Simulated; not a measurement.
# Electronic density of states of amorphous Si₀.₈₇₅Ge₀.₁₂₅

Amorphous Si₀.₈₇₅Ge₀.₁₂₅. The cell has 72 atoms. It was melted and quenched with a classical force field, then relaxed with the functional used here. Calculated with the PBE functional (a plane-wave cutoff of 420 eV and the Γ point alone). The curves show what each element contributes.

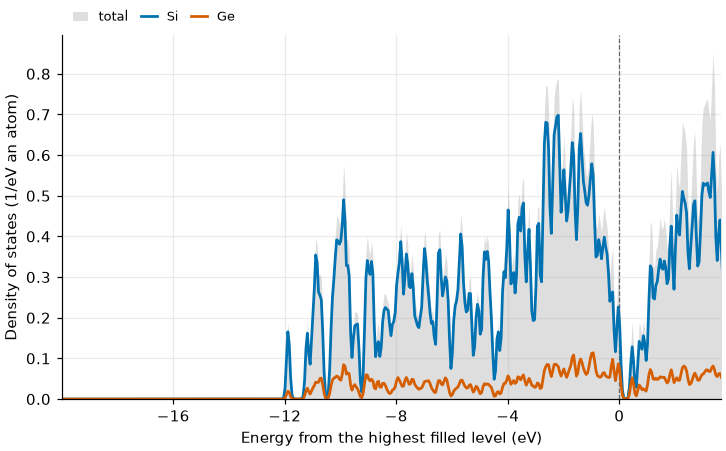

Filled and empty levels are 0.5 eV apart. Only the Γ point was run; other k-points may narrow this a little. The uppermost 1.5 eV of filled states are mostly Si p (about 80 %), then Ge p (15 %). In the first eV above the gap, Si p has the largest share (about 55 %). Above the gap the curves fall short of the total, since atomic orbitals describe the empty states only in part. Nine of the 72 atoms have more or fewer than four neighbours, which can put levels into the gap; larger, better annealed samples have fewer of them, and their measured gaps are wider. PBE as a rule gives too small a gap. This cell is one sample of the disorder; single levels at the edges of the gap, and with them its width, differ from sample to sample.

The run (SCF and DOS, PBE, Si7Ge, 72 atoms, k-mesh 1×1×1, cutoff 420 eV) took 15 s on 4 threads of Arm Neoverse V1, shared host.
